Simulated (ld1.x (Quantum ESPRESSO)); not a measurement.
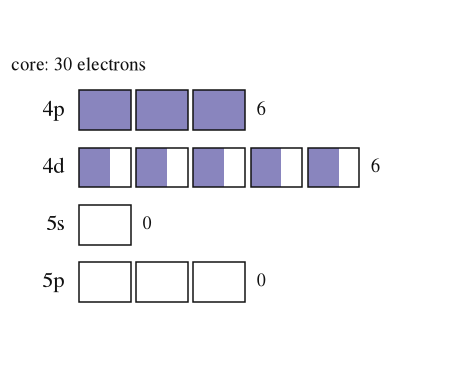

*The valence shells of the reference configuration: a box for each of the 2l + 1 orbitals, shaded by the share of the shell that is filled, with the electron count at the right.*

Rh: pseudopotential generation (part 1 of 2)

System: rhodium (Rh, Z = 45), core [Ar] 3d10 4s2, reference valence 4p6 4d6 5s0 5p0 (an ion of charge +3), valence charge 15.
Method: PAW potential, LDA (PZ), fully relativistic, made with ld1.x (Quantum ESPRESSO) 7.5.

## Input file
```
 &input
   title='Rh', zed=45., rel=2, dft='PZ', iswitch=3,
   config='[Kr] 4d6 5s0 5p0', rel_dist='average',
   nld=5, rlderiv=2.75, eminld=-8.0, emaxld=5.0, deld=0.04
 /
 &inputp
   pseudotype=3, lpaw=.true., tm=.true., lloc=-1, rcloc=0.98,
   nlcc=.true., new_core_ps=.true., rcore=1.25,
   which_augfun='BESSEL', rmatch_augfun=1.30,
   file_pseudopw='Rh.UPF', file_wfcaegen='ae.wfc', file_wfcncgen='nc.wfc', file_beta='beta', file_chi='chi', file_wfcusgen='us.wfc'
 /
6
5S  1  0   0.00   0.00  1.95  2.55  0.0
5S  1  0   0.00  -1.85  1.95  2.55  0.0
4P  2  1   6.00   0.00  1.40  1.70  0.0
5P  3  1   0.00   0.00  1.40  1.70  0.0
4D  3  2   6.00   0.00  1.30  1.80  0.0
4D  3  2   0.00   2.00  1.30  1.80  0.0
 &test
   configts(1)='4p6 4d6 5s0 5p0'
 /
```

## Input of the test run
```
 &input
   title='Rh', zed=45., rel=2, dft='PZ', iswitch=2,
   config='[Kr] 4d6 5s0 5p0', rel_dist='average'
 /
 &test
   file_pseudo='Rh.UPF', nconf=8,
   configts(1)='4p6 4d6 5s0 5p0',
   configts(2)='4p6 4d8 5s1 5p0',
   configts(3)='4p6 4d8 5s0 5p0',
   configts(4)='4p6 4d7 5s0 5p0',
   configts(5)='4p6 4d8 5s0 5p1',
   configts(6)='4p6 4d8 5s0.5 5p0',
   configts(7)='4p6 4d7 5s1 5p0',
   configts(8)='4p6 4d9 5s0 5p0'
 /
```

Hardware: 1 CPU thread, shared host.

Launched with:
```bash
ld1.x < Rh.in > Rh.out
```

## The program's output
```
     Program LD1 v.7.5
     --------------------------- All-electron run ----------------------------

     Rh
     dirac relativistic calculation

     atomic number is 45.00
     dft =PZ   lsd =0 sic =0 latt =0  beta=0.20 tr2=1.0E-14
     Exchange-correlation= PZ
                           (   1   1   0   0   0   0   0)
     mesh =1233 r(mesh) =  98.82371 a.u. xmin = -7.00 dx = 0.01250
     1 Ry =  13.60569312 eV, c = 137.03599908

     n l j   nl                  e(Ry)          e(Ha)          e(eV)
     Spin orbit split results
     1 0 0.5 1S 1( 2.00)     -1692.9315      -846.4657    -23033.5058
     2 0 0.5 2S 1( 2.00)      -247.7739      -123.8870     -3371.1357
     2 1 0.5 2P 1( 2.00)      -229.7536      -114.8768     -3125.9564
     2 1 1.5 2P 1( 4.00)      -219.1414      -109.5707     -2981.5706
     3 0 0.5 3S 1( 2.00)       -46.4661       -23.2331      -632.2041
     3 1 0.5 3P 1( 2.00)       -39.4072       -19.7036      -536.1622
     3 1 1.5 3P 1( 4.00)       -37.5801       -18.7901      -511.3033
     4 0 0.5 4S 1( 2.00)        -8.7109        -4.3554      -118.5172
     4 1 0.5 4P 1( 2.00)        -6.5370        -3.2685       -88.9398
     4 1 1.5 4P 1( 4.00)        -6.2373        -3.1187       -84.8628
     3 2 1.5 3D 1( 4.00)       -25.0348       -12.5174      -340.6164
     3 2 2.5 3D 1( 6.00)       -24.6740       -12.3370      -335.7071
     4 2 1.5 4D 1( 2.40)        -2.9412        -1.4706       -40.0175
     4 2 2.5 4D 1( 3.60)        -2.9048        -1.4524       -39.5218
     5 0 0.5 5S 1( 0.00)        -2.2035        -1.1017       -29.9797
     5 1 0.5 5P 1( 0.00)        -1.7006        -0.8503       -23.1375
     5 1 1.5 5P 1( 0.00)        -1.6583        -0.8292       -22.5623
     Averaged results
     1 0     1S 1( 2.00)     -1692.9315      -846.4657    -23033.5058
     2 0     2S 1( 2.00)      -247.7739      -123.8870     -3371.1357
     2 1     2P 1( 6.00)      -222.6788      -111.3394     -3029.6992
     3 0     3S 1( 2.00)       -46.4661       -23.2331      -632.2041
     3 1     3P 1( 6.00)       -38.1891       -19.0946      -519.5896
     4 0     4S 1( 2.00)        -8.7109        -4.3554      -118.5172
     4 1     4P 1( 6.00)        -6.3372        -3.1686       -86.2218
     3 2     3D 1(10.00)       -24.8183       -12.4092      -337.6708
     4 2     4D 1( 6.00)        -2.9194        -1.4597       -39.7201
     5 0     5S 1( 0.00)        -2.2035        -1.1017       -29.9797
     5 1     5P 1( 0.00)        -1.6724        -0.8362       -22.7540

     final scf error:  2.3E-15 reached in  24 iterations

     Etot =   -9556.386268 Ry,   -4778.193134 Ha, -130021.258924 eV

     Ekin =    9960.662148 Ry,    4980.331074 Ha,  135521.712481 eV
     Encl =  -23033.503221 Ry,  -11516.751610 Ha, -313386.776372 eV
     Eh   =    3782.374805 Ry,    1891.187402 Ha,   51461.830871 eV
     Exc  =    -265.919999 Ry,    -132.960000 Ha,   -3618.025904 eV

     normalization and overlap integrals

     s(1S/1S) =  1.000000  <r> =   0.0327  <r2> =    0.0014  r(max) =   0.0211
     s(2S/2S) =  1.000000  <r> =   0.1417  <r2> =    0.0237  r(max) =   0.1201
     s(2P/2P) =  1.000000  <r> =   0.1204  <r2> =    0.0178  r(max) =   0.0936
     s(2P/2P) =  1.000000  <r> =   0.1252  <r2> =    0.0191  r(max) =   0.0971
     s(3S/3S) =  1.000000  <r> =   0.3911  <r2> =    0.1752  r(max) =   0.3520
     s(3P/3P) =  1.000000  <r> =   0.3835  <r2> =    0.1712  r(max) =   0.3390
     s(3P/3P) =  1.000000  <r> =   0.3943  <r2> =    0.1807  r(max) =   0.3476
     s(4S/4S) =  1.000000  <r> =   0.9718  <r2> =    1.0697  r(max) =   0.8766
     s(4P/4P) =  1.000000  <r> =   1.0440  <r2> =    1.2464  r(max) =   0.9216
     s(4P/4P) =  1.000000  <r> =   1.0731  <r2> =    1.3169  r(max) =   0.9449
     s(3D/3D) =  1.000000  <r> =   0.3685  <r2> =    0.1625  r(max) =   0.2882
     s(3D/3D) =  1.000000  <r> =   0.3720  <r2> =    0.1654  r(max) =   0.2918
     s(4D/4D) =  1.000000  <r> =   1.3626  <r2> =    2.1895  r(max) =   1.1116
     s(4D/4D) =  1.000000  <r> =   1.3756  <r2> =    2.2311  r(max) =   1.1116
     s(5S/5S) =  1.000000  <r> =   2.4323  <r2> =    6.6174  r(max) =   2.2108
     s(5P/5P) =  1.000000  <r> =   2.7784  <r2> =    8.6603  r(max) =   2.5051
     s(5P/5P) =  1.000000  <r> =   2.8388  <r2> =    9.0380  r(max) =   2.5685

     ------------------------ End of All-electron run ------------------------

     --------------------- Generating PAW atomic setup --------------------

      Generating local potential from pseudized AE potential:
      Matching radius rcloc =   0.9800

      Local pseudo, rcloc= 0.969 Estimated cut-off energy=    25.60 Ry

      Computing core charge for nlcc:

       r > 1.26 : true rho core
      Core charge pseudized with two Bessel functions
      Integrated core pseudo-charge :   3.56

     Fully relativistic calculation: |psi|^2

     Wfc 5S LC norm =  0.99992384 SC norm =  0.00007370 missing  0.00000246
     Speed at rcutus      0.556 a.u.,  v/c =  0.004055,  (v/c)^2 =  0.00001644

     Wfc 4P LC norm =  0.99966358 SC norm =  0.00033642 missing  0.00000001
     Speed at rcutus      0.564 a.u.,  v/c =  0.004116,  (v/c)^2 = -0.00001694

     Wfc 4P LC norm =  0.99967894 SC norm =  0.00032104 missing  0.00000002
     Speed at rcutus      0.534 a.u.,  v/c =  0.003895,  (v/c)^2 = -0.00001517

     Wfc 5P LC norm =  0.99993946 SC norm =  0.00005999 missing  0.00000055
     Speed at rcutus      0.752 a.u.,  v/c =  0.005486,  (v/c)^2 =  0.00003009

     Wfc 5P LC norm =  0.99994132 SC norm =  0.00005361 missing  0.00000507
     Speed at rcutus      0.686 a.u.,  v/c =  0.005003,  (v/c)^2 =  0.00002503

     Wfc 4D LC norm =  0.99979718 SC norm =  0.00020277 missing  0.00000005
     Speed at rcutus      0.794 a.u.,  v/c =  0.005791,  (v/c)^2 =  0.00003354

     Wfc 4D LC norm =  0.99980066 SC norm =  0.00019889 missing  0.00000045
     Speed at rcutus      0.811 a.u.,  v/c =  0.005915,  (v/c)^2 =  0.00003499
      Wfc-us  5S rcutus= 2.569  Estimated cut-off energy=     7.25 Ry
      Wfc-us  5S rcutus= 2.569  Estimated cut-off energy=     7.91 Ry
      Wfc-us  4P rcutus= 1.679  Estimated cut-off energy=    30.41 Ry
      Wfc-us  4P rcutus= 1.679  Estimated cut-off energy=    30.24 Ry
      Wfc-us  5P rcutus= 1.679  Estimated cut-off energy=    56.97 Ry
      Wfc-us  5P rcutus= 1.679  Estimated cut-off energy=    56.40 Ry
      Wfc-us  4D rcutus= 1.810  Estimated cut-off energy=    35.89 Ry
      Wfc-us  4D rcutus= 1.810  Estimated cut-off energy=    35.85 Ry
      Wfc-us  4D rcutus= 1.810  Estimated cut-off energy=    30.34 Ry
      Wfc-us  4D rcutus= 1.810  Estimated cut-off energy=    30.19 Ry

     Required augmentation: BESSEL   radius:    1.300000
     Suggested rho cutoff for augmentation:  58.05 Ry

     Estimated PAW energy = -401.464673 Ryd

     The PAW screened D coefficients
     4.74244     3.29075     0.00000     0.00000     0.00000     0.00000
     0.00000     0.00000     0.00000     0.00000
     3.29075     2.28467     0.00000     0.00000     0.00000     0.00000
     0.00000     0.00000     0.00000     0.00000
     0.00000     0.00000     2.52062     0.00000     5.06457     0.00000
     0.00000     0.00000     0.00000     0.00000
     0.00000     0.00000     0.00000     3.13727     0.00000     4.72241
     0.00000     0.00000     0.00000     0.00000
     0.00000     0.00000     5.06457     0.00000     4.46881     0.00000
     0.00000     0.00000     0.00000     0.00000
     0.00000     0.00000     0.00000     4.72241     0.00000     3.84251
     0.00000     0.00000     0.00000     0.00000
     0.00000     0.00000     0.00000     0.00000     0.00000     0.00000
    -0.31863     0.00000    -0.33472     0.00000
     0.00000     0.00000     0.00000     0.00000     0.00000     0.00000
     0.00000    -0.26214     0.00000    -0.30972
     0.00000     0.00000     0.00000     0.00000     0.00000     0.00000
    -0.33472     0.00000     0.43784     0.00000
     0.00000     0.00000     0.00000     0.00000     0.00000     0.00000
     0.00000    -0.30972     0.00000     0.43705

     The PAW descreened D coefficients (US)
    -5.20822    -3.57353     0.00000     0.00000     0.00000     0.00000
     0.00000     0.00000     0.00000     0.00000
    -3.57353    -2.45167     0.00000     0.00000     0.00000     0.00000
     0.00000     0.00000     0.00000     0.00000
     0.00000     0.00000     5.98914     0.00000    -1.04269     0.00000
     0.00000     0.00000     0.00000     0.00000
     0.00000     0.00000     0.00000     5.23528     0.00000    -0.81496
     0.00000     0.00000     0.00000     0.00000
     0.00000     0.00000    -1.04269     0.00000    -3.21801     0.00000
     0.00000     0.00000     0.00000     0.00000
     0.00000     0.00000     0.00000    -0.81496     0.00000    -2.55749
     0.00000     0.00000     0.00000     0.00000
     0.00000     0.00000     0.00000     0.00000     0.00000     0.00000
     5.52773     0.00000     6.19738     0.00000
     0.00000     0.00000     0.00000     0.00000     0.00000     0.00000
     0.00000     5.31308     0.00000     6.09667
     0.00000     0.00000     0.00000     0.00000     0.00000     0.00000
     6.19738     0.00000     5.12024     0.00000
     0.00000     0.00000     0.00000     0.00000     0.00000     0.00000
     0.00000     6.09667     0.00000     5.15210

     ------------------- End of pseudopotential generation -------------------

     --------------------------- All-electron run ----------------------------

     Rh
     dirac relativistic calculation

     atomic number is 45.00
     dft = SLA  PZ   NOGX NOGC   lsd =0 sic =0 latt =0  beta=0.20 tr2=1.0E-14
     Exchange-correlation=  SLA  PZ   NOGX NOGC
                           (   1   1   0   0   0   0   0)
     mesh =1233 r(mesh) =  98.82371 a.u. xmin = -7.00 dx = 0.01250
     1 Ry =  13.60569312 eV, c = 137.03599908

     n l j   nl                  e(Ry)          e(Ha)          e(eV)
     Spin orbit split results
     1 0 0.5 1S 1( 2.00)     -1692.9315      -846.4657    -23033.5058
     2 0 0.5 2S 1( 2.00)      -247.7739      -123.8870     -3371.1357
     2 1 0.5 2P 1( 2.00)      -229.7536      -114.8768     -3125.9564
     2 1 1.5 2P 1( 4.00)      -219.1414      -109.5707     -2981.5706
     3 0 0.5 3S 1( 2.00)       -46.4661       -23.2331      -632.2041
     3 1 0.5 3P 1( 2.00)       -39.4072       -19.7036      -536.1622
     3 1 1.5 3P 1( 4.00)       -37.5801       -18.7901      -511.3033
     4 0 0.5 4S 1( 2.00)        -8.7109        -4.3554      -118.5172
     4 1 0.5 4P 1( 2.00)        -6.5370        -3.2685       -88.9398
     4 1 1.5 4P 1( 4.00)        -6.2373        -3.1187       -84.8628
     3 2 1.5 3D 1( 4.00)       -25.0348       -12.5174      -340.6164
     3 2 2.5 3D 1( 6.00)       -24.6740       -12.3370      -335.7071
     4 2 1.5 4D 1( 2.40)        -2.9412        -1.4706       -40.0175
     4 2 2.5 4D 1( 3.60)        -2.9048        -1.4524       -39.5218
     5 0 0.5 5S 1( 0.00)        -2.2035        -1.1017       -29.9797
     5 1 0.5 5P 1( 0.00)        -1.7006        -0.8503       -23.1375
     5 1 1.5 5P 1( 0.00)        -1.6583        -0.8292       -22.5623
     Averaged results
     1 0     1S 1( 2.00)     -1692.9315      -846.4657    -23033.5058
     2 0     2S 1( 2.00)      -247.7739      -123.8870     -3371.1357
     2 1     2P 1( 6.00)      -222.6788      -111.3394     -3029.6992
     3 0     3S 1( 2.00)       -46.4661       -23.2331      -632.2041
     3 1     3P 1( 6.00)       -38.1891       -19.0946      -519.5896
     4 0     4S 1( 2.00)        -8.7109        -4.3554      -118.5172
     4 1     4P 1( 6.00)        -6.3372        -3.1686       -86.2218
     3 2     3D 1(10.00)       -24.8183       -12.4092      -337.6708
     4 2     4D 1( 6.00)        -2.9194        -1.4597       -39.7201
     5 0     5S 1( 0.00)        -2.2035        -1.1017       -29.9797
     5 1     5P 1( 0.00)        -1.6724        -0.8362       -22.7540

     final scf error:  2.3E-15 reached in  24 iterations

     Etot =   -9556.386268 Ry,   -4778.193134 Ha, -130021.258924 eV

     Ekin =    9960.662148 Ry,    4980.331074 Ha,  135521.712481 eV
     Encl =  -23033.503221 Ry,  -11516.751610 Ha, -313386.776372 eV
     Eh   =    3782.374805 Ry,    1891.187402 Ha,   51461.830871 eV
     Exc  =    -265.919999 Ry,    -132.960000 Ha,   -3618.025904 eV

     normalization and overlap integrals

     s(1S/1S) =  1.000000  <r> =   0.0327  <r2> =    0.0014  r(max) =   0.0211
     s(2S/2S) =  1.000000  <r> =   0.1417  <r2> =    0.0237  r(max) =   0.1201
     s(2P/2P) =  1.000000  <r> =   0.1204  <r2> =    0.0178  r(max) =   0.0936
     s(2P/2P) =  1.000000  <r> =   0.1252  <r2> =    0.0191  r(max) =   0.0971
     s(3S/3S) =  1.000000  <r> =   0.3911  <r2> =    0.1752  r(max) =   0.3520
     s(3P/3P) =  1.000000  <r> =   0.3835  <r2> =    0.1712  r(max) =   0.3390
     s(3P/3P) =  1.000000  <r> =   0.3943  <r2> =    0.1807  r(max) =   0.3476
     s(4S/4S) =  1.000000  <r> =   0.9718  <r2> =    1.0697  r(max) =   0.8766
     s(4P/4P) =  1.000000  <r> =   1.0440  <r2> =    1.2464  r(max) =   0.9216
     s(4P/4P) =  1.000000  <r> =   1.0731  <r2> =    1.3169  r(max) =   0.9449
     s(3D/3D) =  1.000000  <r> =   0.3685  <r2> =    0.1625  r(max) =   0.2882
     s(3D/3D) =  1.000000  <r> =   0.3720  <r2> =    0.1654  r(max) =   0.2918
     s(4D/4D) =  1.000000  <r> =   1.3626  <r2> =    2.1895  r(max) =   1.1116
     s(4D/4D) =  1.000000  <r> =   1.3756  <r2> =    2.2311  r(max) =   1.1116
     s(5S/5S) =  1.000000  <r> =   2.4323  <r2> =    6.6174  r(max) =   2.2108
     s(5P/5P) =  1.000000  <r> =   2.7784  <r2> =    8.6603  r(max) =   2.5051
     s(5P/5P) =  1.000000  <r> =   2.8388  <r2> =    9.0380  r(max) =   2.5685

     ------------------------ End of All-electron run ------------------------

     Computing logarithmic derivative in   2.75139
     Computing logarithmic derivative in   2.75139
     Computing the partial wave expansion
     R is outside the sphere for l=    0 j= 0.50
     R is outside the sphere for l=    0 j= 0.50
     R is outside the sphere for l=    1 j= 0.50
     R is outside the sphere for l=    1 j= 0.50
     R is outside the sphere for l=    1 j= 1.50
     R is outside the sphere for l=    1 j= 1.50
     R is outside the sphere for l=    2 j= 1.50
     R is outside the sphere for l=    2 j= 1.50
     R is outside the sphere for l=    2 j= 2.50
     R is outside the sphere for l=    2 j= 2.50

     ---------------------- Testing the pseudopotential ----------------------

     Rh
     dirac relativistic calculation

     atomic number is 45.00   valence charge is 15.00
     dft = SLA  PZ   NOGX NOGC   lsd =0 sic =0 latt =0  beta=0.20 tr2=1.0E-14
     mesh =1233 r(mesh) =  98.82371 xmin = -7.00 dx = 0.01250

     n l  j  nl             e AE (Ry)       e PS (Ry)    De AE-PS (Ry)
     2 1 0.5 4P   1( 2.00)       -6.53696       -6.53696        0.00000
     2 1 1.5 4P   1( 4.00)       -6.23730       -6.23731        0.00000
     3 2 1.5 4D   1( 2.40)       -2.94123       -2.94124        0.00000
     3 2 2.5 4D   1( 3.60)       -2.90480       -2.90481        0.00001
     1 0 0.5 5S   1( 0.00)       -2.20347       -2.20347        0.00000
     3 1 0.5 5P   1( 0.00)       -1.70057       -1.70055       -0.00002
     3 1 1.5 5P   1( 0.00)       -1.65830       -1.65830       -0.00000

     eps = 1.7E-16  iter =  4

     Etot =   -9556.386268 Ry,   -4778.193134 Ha, -130021.258924 eV
     Etotps =  -401.464688 Ry,    -200.732344 Ha,   -5462.205347 eV

     Ekin =     240.804581 Ry,     120.402291 Ha,    3276.313235 eV
     Encl =    -483.589804 Ry,    -241.794902 Ha,   -6579.574474 eV
     Ehrt =     107.240529 Ry,      53.620265 Ha,    1459.081729 eV
     Ecxc =    -265.919994 Ry,    -132.959997 Ha,   -3618.025836 eV
     (Ecc =      -4.619084 Ry,      -2.309542 Ha,     -62.845841 eV)

     ---------------------- End of pseudopotential test ----------------------
```

## Output of the test run (extracts)
```
     ---------------------- Testing the pseudopotential ----------------------

     Rh
     dirac relativistic calculation

     atomic number is 45.00   valence charge is 15.00
     dft =SLA  PZ   NOGX NOGC   lsd =0 sic =0 latt =0  beta=0.20 tr2=1.0E-14
     mesh =1233 r(mesh) =  98.82371 xmin = -7.00 dx = 0.01250

     n l  j  nl             e AE (Ry)       e PS (Ry)    De AE-PS (Ry)
     2 1 0.5 4P   1( 2.00)       -6.53696       -6.53696        0.00000
     2 1 1.5 4P   1( 4.00)       -6.23730       -6.23731        0.00000
     3 2 1.5 4D   1( 2.40)       -2.94123       -2.94124        0.00000
     3 2 2.5 4D   1( 3.60)       -2.90480       -2.90481        0.00001
     1 0 0.5 5S   1( 0.00)       -2.20347       -2.20347        0.00000
     3 1 0.5 5P   1( 0.00)       -1.70057       -1.70055       -0.00002
     3 1 1.5 5P   1( 0.00)       -1.65830       -1.65830       -0.00000

     eps = 1.7E-16  iter =  4

     Etot =   -9556.386268 Ry,   -4778.193134 Ha, -130021.258924 eV
     Etotps =  -401.464688 Ry,    -200.732344 Ha,   -5462.205347 eV

     Ekin =     240.804581 Ry,     120.402291 Ha,    3276.313235 eV
     Encl =    -483.589804 Ry,    -241.794902 Ha,   -6579.574474 eV
     Ehrt =     107.240529 Ry,      53.620265 Ha,    1459.081729 eV
     Ecxc =    -265.919994 Ry,    -132.959997 Ha,   -3618.025836 eV
     (Ecc =      -4.619084 Ry,      -2.309542 Ha,     -62.845841 eV)

     ---------------------- End of pseudopotential test ----------------------

     ---------------------- Testing the pseudopotential ----------------------

     Rh
     dirac relativistic calculation

     atomic number is 45.00   valence charge is 15.00
     dft =SLA  PZ   NOGX NOGC   lsd =0 sic =0 latt =0  beta=0.20 tr2=1.0E-14
     mesh =1233 r(mesh) =  98.82371 xmin = -7.00 dx = 0.01250

     n l  j  nl             e AE (Ry)       e PS (Ry)    De AE-PS (Ry)
     2 1 0.5 4P   1( 2.00)       -3.91234       -3.91355        0.00120
     2 1 1.5 4P   1( 4.00)       -3.62132       -3.62220        0.00088
     3 2 1.5 4D   1( 3.20)       -0.46945       -0.46838       -0.00107
     3 2 2.5 4D   1( 4.80)       -0.44043       -0.43935       -0.00108
     1 0 0.5 5S   1( 1.00)       -0.33760       -0.34026        0.00266
     3 1 0.5 5P   1( 0.00)       -0.07779       -0.07725       -0.00055
     3 1 1.5 5P   1( 0.00)       -0.06864       -0.06806       -0.00058

     eps = 1.1E-15  iter = 14

     Etot =   -9560.817675 Ry,   -4780.408838 Ha, -130081.551297 eV
     Etotps =  -405.898358 Ry,    -202.949179 Ha,   -5522.528504 eV
     dEtot_ae =      -4.431408 Ry
     dEtot_ps =      -4.433670 Ry,   Delta E=       0.002263 Ry

     Ekin =     243.782883 Ry,     121.891441 Ha,    3316.835093 eV
     Encl =    -523.105489 Ry,    -261.552745 Ha,   -7117.212758 eV
     Ehrt =     141.611285 Ry,      70.805642 Ha,    1926.719684 eV
     Ecxc =    -268.187037 Ry,    -134.093518 Ha,   -3648.870522 eV
     (Ecc =      -4.619084 Ry,      -2.309542 Ha,     -62.845841 eV)

     ---------------------- End of pseudopotential test ----------------------
```

(Continued in part 2.) Outcome of the run: generated.

Time and hardware: the calculation behind this took 2.2 s of wall time on one thread (processor not recorded).
